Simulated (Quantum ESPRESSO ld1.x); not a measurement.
# Atomic calculation for Th

Atomic thorium (Th) in the configuration [Rn] 5f0.25 6d1.75 7s2 (open shells shared over both j by 2j + 1). Computed at this level: Dirac Kohn-Sham, revPBE, spin-unpolarised, spherical densities, point nucleus (Quantum ESPRESSO ld1.x 7.5).

## Summary

| quantity | value |
| --- | --- |
| outcome | converged |
| total energy | −26537.0249 hartree |
| kinetic energy | 32190.6499 hartree |
| electron–nucleus energy | −68200.4733 hartree |
| Hartree energy | 9932.8965 hartree |
| exchange–correlation energy | −460.097930 hartree |
| radius at density 0.001 e/bohr³ | 5.47 bohr |
| SCF iterations | 33 |
| hardware | 1 CPU thread, shared host |
| wall time | 0.96 s |

## Input
```
 &input
    zed=90.0,
    iswitch=1,
    rel=2,
    dft='REVPBE',
    config='[Rn] 5f0.25 6d1.75 7s2',
    rel_dist='average',
    lsmall=.true.,
    prefix='ld1',
    max_out_wfc=37,
    file_charge='ld1.rho',
 /
```

## Log
```
     Program LD1 v.7.5 starts

 classical turning point too close to mesh           7           0          -1
 state nlj           5           3   2.5000000000000000       not converged
 state nlj           5           3   3.5000000000000000       not converged
     --------------------------- All-electron run ----------------------------

     dirac relativistic calculation

     atomic number is 90.00
     dft =REVPBE   lsd =0 sic =0 latt =0  beta=0.20 tr2=1.0E-14
     Exchange-correlation= REVPBE
                           (   1   4   4   4   0   0   0)
     mesh =2139 r(mesh) =  99.90206 a.u. xmin = -8.00 dx = 0.00800
     1 Ry =  13.60569312 eV, c = 137.03599908

     n l j   nl                  e(Ry)          e(Ha)          e(eV)
     Spin orbit split results
     1 0 0.5 1S 1( 2.00)     -8071.4921     -4035.7461   -109818.2451
     2 0 0.5 2S 1( 2.00)     -1494.9477      -747.4739    -20339.8000
     2 1 0.5 2P 1( 2.00)     -1440.0607      -720.0303    -19593.0238
     2 1 1.5 2P 1( 4.00)     -1187.6117      -593.8059    -16158.2805
     3 0 0.5 3S 1( 2.00)      -374.5117      -187.2558     -5095.4910
     3 1 0.5 3P 1( 2.00)      -349.6791      -174.8396     -4757.6270
     3 1 1.5 3P 1( 4.00)      -291.8539      -145.9269     -3970.8746
     4 0 0.5 4S 1( 2.00)       -94.0776       -47.0388     -1279.9916
     4 1 0.5 4P 1( 2.00)       -82.9845       -41.4923     -1129.0622
     4 1 1.5 4P 1( 4.00)       -68.0834       -34.0417      -926.3225
     3 2 1.5 3D 1( 4.00)      -252.3973      -126.1987     -3434.0402
     3 2 2.5 3D 1( 6.00)      -240.5391      -120.2696     -3272.7017
     5 0 0.5 5S 1( 2.00)       -20.6342       -10.3171      -280.7430
     5 1 0.5 5P 1( 2.00)       -16.4201        -8.2101      -223.4073
     5 1 1.5 5P 1( 4.00)       -13.0118        -6.5059      -177.0350
     4 2 1.5 4D 1( 4.00)       -50.3748       -25.1874      -685.3838
     4 2 2.5 4D 1( 6.00)       -47.6204       -23.8102      -647.9080
     6 0 0.5 6S 1( 2.00)        -3.3021        -1.6511       -44.9275
     5 2 1.5 5D 1( 4.00)        -6.8648        -3.4324       -93.4002
     5 2 2.5 5D 1( 6.00)        -6.3640        -3.1820       -86.5863
     4 3 2.5 4F 1( 6.00)       -24.3957       -12.1979      -331.9204
     4 3 3.5 4F 1( 8.00)       -23.6936       -11.8468      -322.3673
     6 1 0.5 6P 1( 2.00)        -2.0973        -1.0486       -28.5349
     6 1 1.5 6P 1( 4.00)        -1.5303        -0.7651       -20.8205
     5 3 2.5 5F 1( 0.11)        -0.2446        -0.1223        -3.3286
     5 3 3.5 5F 1( 0.14)        -0.1983        -0.0992        -2.6982
     6 2 1.5 6D 1( 0.70)        -0.2323        -0.1162        -3.1606
     6 2 2.5 6D 1( 1.05)        -0.1959        -0.0979        -2.6648
     7 0 0.5 7S 1( 2.00)        -0.3156        -0.1578        -4.2935
     Averaged results
     1 0     1S 1( 2.00)     -8071.4921     -4035.7461   -109818.2451
     2 0     2S 1( 2.00)     -1494.9477      -747.4739    -20339.8000
     2 1     2P 1( 6.00)     -1271.7614      -635.8807    -17303.1949
     3 0     3S 1( 2.00)      -374.5117      -187.2558     -5095.4910
     3 1     3P 1( 6.00)      -311.1290      -155.5645     -4233.1254
     4 0     4S 1( 2.00)       -94.0776       -47.0388     -1279.9916
     4 1     4P 1( 6.00)       -73.0505       -36.5252      -993.9024
     3 2     3D 1(10.00)      -245.2824      -122.6412     -3337.2371
     5 0     5S 1( 2.00)       -20.6342       -10.3171      -280.7430
     5 1     5P 1( 6.00)       -14.1479        -7.0740      -192.4925
     4 2     4D 1(10.00)       -48.7221       -24.3611      -662.8983
     6 0     6S 1( 2.00)        -3.3021        -1.6511       -44.9275
     5 2     5D 1(10.00)        -6.5643        -3.2822       -89.3119
     4 3     4F 1(14.00)       -23.9945       -11.9972      -326.4615
     6 1     6P 1( 6.00)        -1.7193        -0.8596       -23.3920
     5 3     5F 1( 0.25)        -0.2182        -0.1091        -2.9684
     6 2     6D 1( 1.75)        -0.2104        -0.1052        -2.8631
     7 0     7S 1( 2.00)        -0.3156        -0.1578        -4.2935

     final scf error:  6.2E-15 reached in  33 iterations

     Etot =  -53074.049791 Ry,  -26537.024896 Ha, -722109.234258 eV

     Ekin =   64381.299727 Ry,   32190.649863 Ha,  875952.206944 eV
     Encl = -136400.946690 Ry,  -68200.473345 Ha,-1855829.422346 eV
     Eh   =   19865.793030 Ry,    9932.896515 Ha,  270287.883613 eV
     Exc  =    -920.195859 Ry,    -460.097929 Ha,  -12519.902469 eV

     normalization and overlap integrals

     s(1S/1S) =  1.000000  <r> =   0.0141  <r2> =    0.0003  r(max) =   0.0085
     s(1S/2S) = -0.000000
     s(1S/3S) = -0.000000
     s(1S/4S) =  0.000000
     s(1S/5S) =  0.000000
     s(1S/6S) =  0.000000
     s(1S/7S) =  0.000000
     s(2S/2S) =  1.000000  <r> =   0.0584  <r2> =    0.0041  r(max) =   0.0500
     s(2S/3S) =  0.000000
     s(2S/4S) = -0.000000
     s(2S/5S) =  0.000000
     s(2S/6S) =  0.000000
     s(2S/7S) =  0.000000
     s(2P/2P) =  1.000000  <r> =   0.0475  <r2> =    0.0028  r(max) =   0.0366
     s(2P/3P) =  0.000000
     s(2P/4P) =  0.000000
     s(2P/5P) =  0.000000
     s(2P/6P) =  0.000000
     s(2P/2P) =  1.000000  <r> =   0.0574  <r2> =    0.0040  r(max) =   0.0447
     s(2P/3P) =  0.000000
     s(2P/4P) =  0.000000
     s(2P/5P) =  0.000000
     s(2P/6P) =  0.000000
     s(3S/3S) =  1.000000  <r> =   0.1520  <r2> =    0.0266  r(max) =   0.1414
     s(3S/4S) =  0.000000
     s(3S/5S) =  0.000000
     s(3S/6S) =  0.000000
     s(3S/7S) =  0.000000
     s(3P/3P) =  1.000000  <r> =   0.1430  <r2> =    0.0240  r(max) =   0.1316
     s(3P/4P) =  0.000000
     s(3P/5P) =  0.000000
     s(3P/6P) =  0.000000
     s(3P/3P) =  1.000000  <r> =   0.1610  <r2> =    0.0301  r(max) =   0.1484
     s(3P/4P) =  0.000000
     s(3P/5P) =  0.000000
     s(3P/6P) =  0.000000
     s(4S/4S) =  1.000000  <r> =   0.3314  <r2> =    0.1241  r(max) =   0.3148
     s(4S/5S) =  0.000000
     s(4S/6S) =  0.000000
     s(4S/7S) =  0.000000
     s(4P/4P) =  1.000000  <r> =   0.3303  <r2> =    0.1243  r(max) =   0.3123
     s(4P/5P) =  0.000000
     s(4P/6P) =  0.000000
     s(4P/4P) =  1.000000  <r> =   0.3663  <r2> =    0.1525  r(max) =   0.3465
     s(4P/5P) =  0.000000
     s(4P/6P) =  0.000000
     s(3D/3D) =  1.000000  <r> =   0.1390  <r2> =    0.0227  r(max) =   0.1149
     s(3D/4D) =  0.000000
     s(3D/5D) =  0.000000
     s(3D/6D) =  0.000000
     s(3D/3D) =  1.000000  <r> =   0.1443  <r2> =    0.0243  r(max) =   0.1186
     s(3D/4D) =  0.000000
     s(3D/5D) =  0.000000
     s(3D/6D) =  0.000000
     s(5S/5S) =  1.000000  <r> =   0.6981  <r2> =    0.5449  r(max) =   0.6625
     s(5S/6S) =  0.000000
     s(5S/7S) =  0.000000
     s(5P/5P) =  1.000000  <r> =   0.7290  <r2> =    0.5968  r(max) =   0.6840
     s(5P/6P) =  0.000000
     s(5P/5P) =  1.000000  <r> =   0.8081  <r2> =    0.7328  r(max) =   0.7529
     s(5P/6P) =  0.000000
     s(4D/4D) =  1.000000  <r> =   0.3643  <r2> =    0.1530  r(max) =   0.3329
     s(4D/5D) =  0.000000
     s(4D/6D) =  0.000000
     s(4D/4D) =  1.000000  <r> =   0.3752  <r2> =    0.1621  r(max) =   0.3438
     s(4D/5D) = -0.000000
     s(4D/6D) = -0.000000
     s(6S/6S) =  1.000000  <r> =   1.5424  <r2> =    2.6558  r(max) =   1.4165
     s(6S/7S) =  0.000000
     s(5D/5D) =  1.000000  <r> =   0.9145  <r2> =    0.9500  r(max) =   0.8222
     s(5D/6D) =  0.000000
     s(5D/5D) =  1.000000  <r> =   0.9429  <r2> =    1.0102  r(max) =   0.8489
     s(5D/6D) = -0.000000
     s(4F/4F) =  1.000000  <r> =   0.3677  <r2> =    0.1589  r(max) =   0.2953
     s(4F/5F) =  0.000000
     s(4F/4F) =  1.000000  <r> =   0.3732  <r2> =    0.1635  r(max) =   0.2977
     s(4F/5F) = -0.000000
     s(6P/6P) =  1.000000  <r> =   1.7277  <r2> =    3.3527  r(max) =   1.5468
     s(6P/6P) =  1.000000  <r> =   1.9562  <r2> =    4.3065  r(max) =   1.7440
     s(5F/5F) =  1.000000  <r> =   1.6194  <r2> =    3.3198  r(max) =   1.1505
     s(5F/5F) =  1.000000  <r> =   1.6756  <r2> =    3.5879  r(max) =   1.1690
     s(6D/6D) =  1.000000  <r> =   3.1132  <r2> =   11.4691  r(max) =   2.4017
     s(6D/6D) =  1.000000  <r> =   3.2978  <r2> =   12.9247  r(max) =   2.4997
     s(7S/7S) =  1.000000  <r> =   4.1093  <r2> =   19.0634  r(max) =   3.5544

     ------------------------ End of All-electron run ------------------------
```

## Orbitals

```
orbital  occupation  energy (eV)  ⟨r⟩ (bohr)  outer maximum (bohr)
     1s           2    −109818.2     0.01408               0.00850
     2s           2     −20339.8     0.05841                0.0500
  2p1/2           2     −19593.0     0.04745                0.0366
  2p3/2           4     −16158.3     0.05742                0.0447
     3s           2      −5095.5      0.1520                 0.141
  3p1/2           2      −4757.6      0.1430                 0.132
  3p3/2           4      −3970.9      0.1610                 0.148
  3d3/2           4      −3434.0      0.1390                 0.115
  3d5/2           6      −3272.7      0.1443                 0.119
     4s           2      −1280.0      0.3314                 0.315
  4p1/2           2      −1129.1      0.3303                 0.312
  4p3/2           4     −926.322      0.3663                 0.346
  4d3/2           4     −685.384      0.3643                 0.333
  4d5/2           6     −647.908      0.3752                 0.344
  4f5/2           6     −331.920      0.3677                 0.295
  4f7/2           8     −322.367      0.3732                 0.298
     5s           2     −280.743      0.6981                 0.662
  5p1/2           2     −223.407      0.7290                 0.684
  5p3/2           4     −177.035      0.8081                 0.753
  5d3/2           4      −93.400      0.9145                 0.822
  5d5/2           6      −86.586      0.9429                 0.849
     6s           2      −44.928       1.542                  1.42
  6p1/2           2      −28.535       1.728                  1.55
  6p3/2           4      −20.820       1.956                  1.74
     7s           2       −4.293       4.109                  3.55
  5f5/2       0.107       −3.329       1.619                  1.15
  6d3/2         0.7       −3.161       3.113                  2.40
  5f7/2       0.143       −2.698       1.676                  1.17
  6d5/2        1.05       −2.665       3.298                  2.50
```

## Slater integrals of the outer shells (hartree)

```tsv
integral	value
F0(6d5/2,6d5/2)	0.2759
F2(6d5/2,6d5/2)	0.1412
F4(6d5/2,6d5/2)	0.0924
F0(6d5/2,5f7/2)	0.3406
F2(6d5/2,5f7/2)	0.1194
F4(6d5/2,5f7/2)	0.0662
G1(6d5/2,5f7/2)	0.0889
G3(6d5/2,5f7/2)	0.0613
G5(6d5/2,5f7/2)	0.0447
F0(6d5/2,6d3/2)	0.2836
F2(6d5/2,6d3/2)	0.1452
F4(6d5/2,6d3/2)	0.0950
G0(6d5/2,6d3/2)	0.2823
G2(6d5/2,6d3/2)	0.1449
```

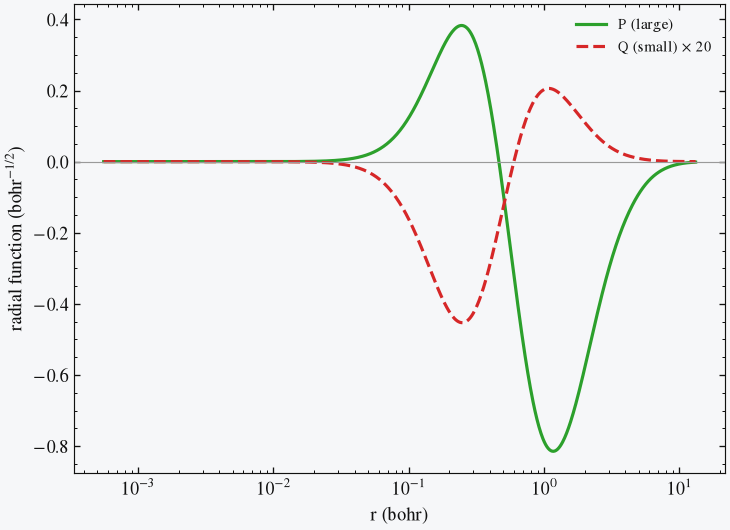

The large and small radial components of one occupied spinor. It is 5f7/2. The spinor has κ = −4: the large component has l = 3 and 1 radial node (r = 0.464 bohr), the small one has l = 4. The small component carries 0.023 % of the norm; ⟨r⟩ = 1.68 bohr and the eigenvalue is −2.70 eV. The nodes of P give n − l − 1 and its extent picks the shell; Q has as many nodes as P for κ < 0 and one more for κ > 0.

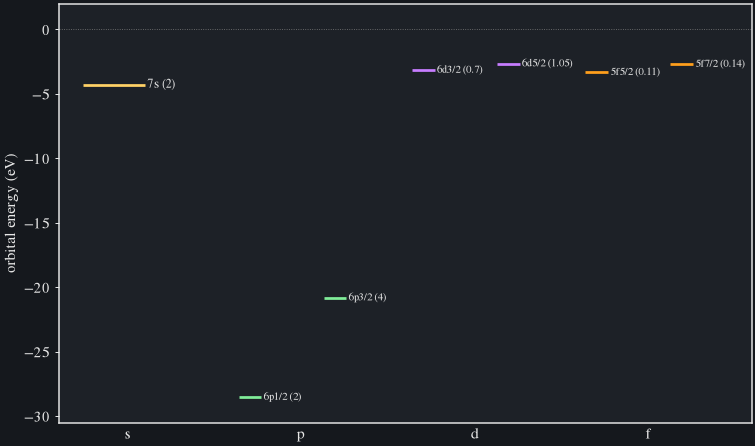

The outer levels are drawn (occupations in brackets, the lower j at the left of each column). The highest occupied level is 6d5/2 at −2.66 eV. From the top down the occupied levels run 6d5/2 (−2.66 eV), 5f7/2 (−2.70 eV), 6d3/2 (−3.16 eV), 5f5/2 (−3.33 eV), 7s (−4.29 eV), 6p3/2 (−20.8 eV), 6p1/2 (−28.5 eV). Spin-orbit splittings: 6d 0.496 eV, 5f 0.630 eV, 6p 7.71 eV.

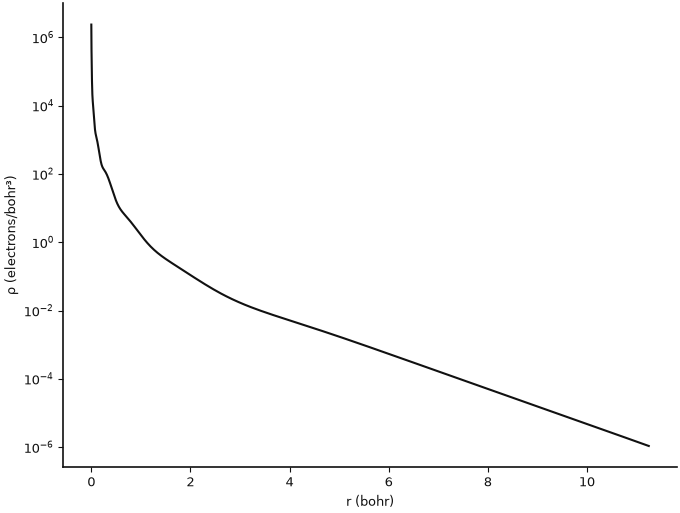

The electron density ρ(r) on a logarithmic scale. The density falls from 2.4×10⁶ electrons/bohr³ at the inner end (r = 0.00056 bohr) to 0.001 at r = 5.47 bohr, a common measure of the size of an atom or ion. The steps in the slope mark the shells; the radial density has its minima at 0.019, 0.077 and 0.22 bohr.

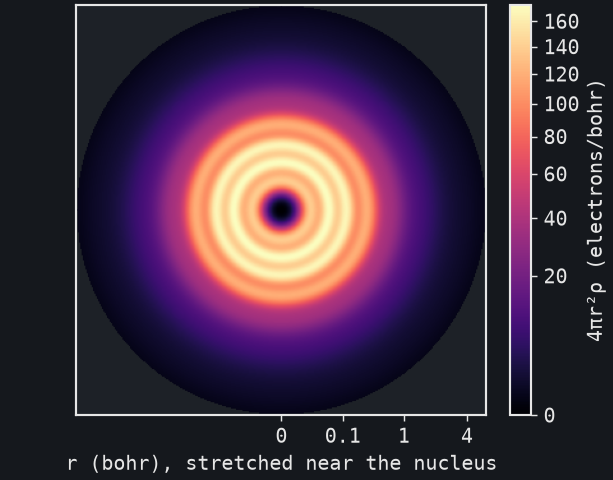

The radial density 4πr²ρ as a disc about the nucleus, with the radius drawn as r to the power 0.3. There are 4 maxima, at r = 0.00917, 0.0436, 0.121 and 0.302 bohr, parted by minima at 0.0187, 0.0770 and 0.216 bohr, inside which lie 2.1, 11.0 and 30.2 electrons. The configuration has 7 principal shells, so not every shell has a maximum of its own.
